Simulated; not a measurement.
# Ga2B3As5: from a guess to a relaxed structure

Aim: relax a trial structure of Ga2B3As5 and see where it ends.

Program: an electronic-structure code. Level of theory: DFT PBE, scalar-relativistic, plane waves, PAW. These are calculated values, not measurements.

## 1. The structure to begin with

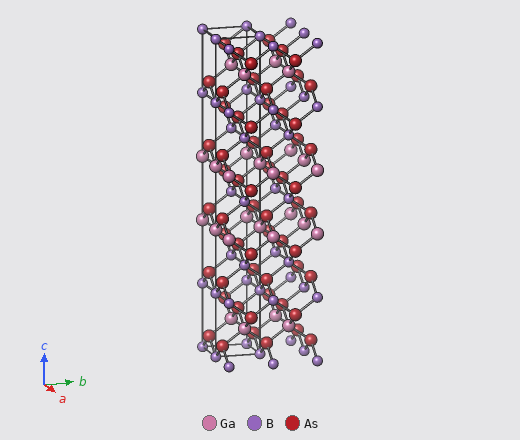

The starting structure, seen slightly off an axis (gallium pink, boron purple, arsenic red). 2×2×1 cells are drawn. Atoms on the faces are drawn again on the opposite ones. The cell drawn here is the conventional one.

Structure file:

```xyz
10
Lattice="-1.8518 1.8518 13.0941 1.8518 -1.8518 13.0941 1.8518 1.8518 -13.0941" Properties=species:S:1:pos:R:3 pbc="T T T"
Ga    0.0000    0.0000   15.7129
Ga    0.0000    0.0000   10.4753
B     0.0000    0.0000    0.0000
B     0.0000    0.0000   20.9505
B     0.0000    0.0000    5.2376
As    1.8518    0.0000    1.3094
As    1.8518    0.0000   11.7847
As    0.0000    1.8518    9.1659
As    1.8518    0.0000    6.5470
As    0.0000    1.8518    3.9282
```

The start is an ordering of an alloy on its end members' structure types: elements ordered on the sites of the BAs type, B/Ga on B (I-4m2, No. 119).

## 2. A first look at the guess

Input file input.yaml:

```yaml
crystal:
  lattice:
    - [-1.85178265, 1.85178265, 13.0940807]
    - [1.85178265, -1.85178265, 13.0940807]
    - [1.85178265, 1.85178265, -13.0940807]
  atoms:
    - { symbol: Ga, position: [0.6, 0.6, 0.0] }
    - { symbol: Ga, position: [0.4, 0.4, 0.0] }
    - { symbol: B, position: [0.0, 0.0, 0.0] }
    - { symbol: B, position: [0.8, 0.8, 0.0] }
    - { symbol: B, position: [0.2, 0.2, 0.0] }
    - { symbol: As, position: [0.05, 0.55, 0.5] }
    - { symbol: As, position: [0.45, 0.95, 0.5] }
    - { symbol: As, position: [0.85, 0.35, 0.5] }
    - { symbol: As, position: [0.25, 0.75, 0.5] }
    - { symbol: As, position: [0.65, 0.15, 0.5] }
basis:
  ecutwfc: 420
kpoints:
  mp_grid: { grid: [6, 6, 6] }
hamiltonian:
  xc: pbe
scf:
  occupations: { method: gaussian, width: 0.1 }
  lower_state_search: "off"
output:
  forces: true
  stress: true
  eigenvalues: true
```

The run is started by

```sh
> dft run input.yaml --threads 4 --pin off --max-ram 8192MiB --backend cpu --events-out ev --progress --plain --runs-dir out
```

Output (excerpt; [...] marks lines left out):

```text
[...]
SCF converged after 8 iterations
Free energy (F): -32312.271750 eV
[...]
E sigma→0 (E₀):  -32312.271750 eV
Fermi energy:    9.607879 eV
[...]
--- Forces (eV/Å), atoms counted from 1 ---
  atom   1  Ga     0.00000000    -0.00000000    -0.00433399
  atom   2  Ga     0.00000000     0.00000000     0.00433399
  atom   3  B      0.00000000     0.00000000     0.00000000
  atom   4  B      0.00000000     0.00000000    -0.20328153
  atom   5  B      0.00000000     0.00000000     0.20328153
  atom   6  As    -0.00000000     0.00000000    -3.76876761
  atom   7  As    -0.00000000     0.00000000     3.76876761
  atom   8  As    -0.00000000     0.00000000    -3.81151246
[...]
--- Stress (GPa, compression-positive) ---
        1.482746       0.000000      -0.000000
        0.000000       1.482746       0.000000
       -0.000000       0.000000       0.570368
  P = ⅓ Tr σ = 1.1786 GPa (11.786 kbar)
--- Band table (eV; the first three rows and the last of 30) ---
[...]
```

Run time: 18 s. Hardware: 4 threads of AMD EPYC (Zen 3), shared host; peak memory 0.69 GiB.

From the probe: pressure 1.2 GPa, largest force 3.81 eV/Å, gap on this mesh 1.02 eV. A cheap, loose relaxation comes first.

[end of part 1 of 3]
